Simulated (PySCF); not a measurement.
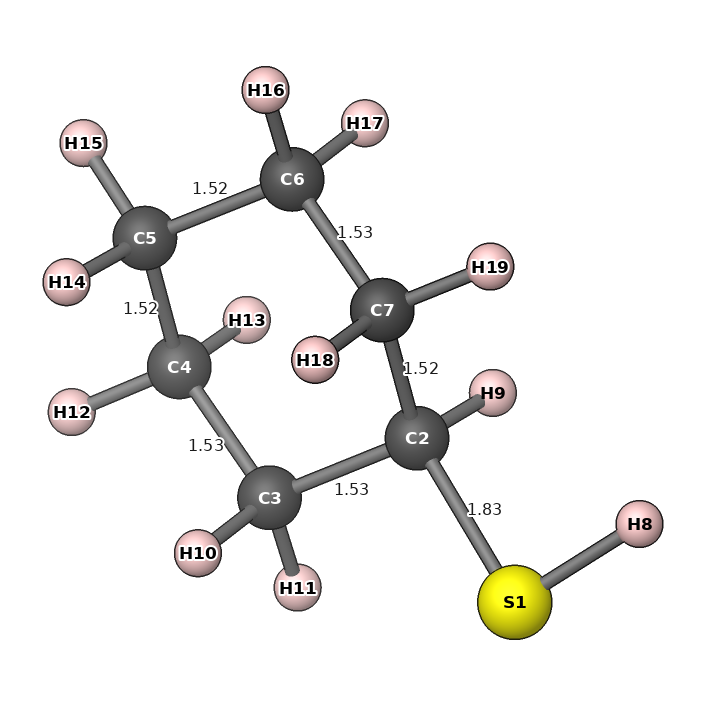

Bond lengths are marked in Å; every bond is drawn as one stick. Computed geometry: PBE0-D3(BJ)/def2-SVP optimisation. No frequency run is at hand to confirm it as a minimum.

**Assign a bond order to each marked bond.**

S1–C2 single; C2–C3 single; C2–C7 single; C3–C4 single; C4–C5 single; C5–C6 single; C6–C7 single.

**Write the SMILES.**

SC1CCCCC1

Run time: the PBE0-D3(BJ)/def2-SVP geometry optimisation behind this (19 atoms in its input) needed 67 s of wall time on one thread (processor not recorded).
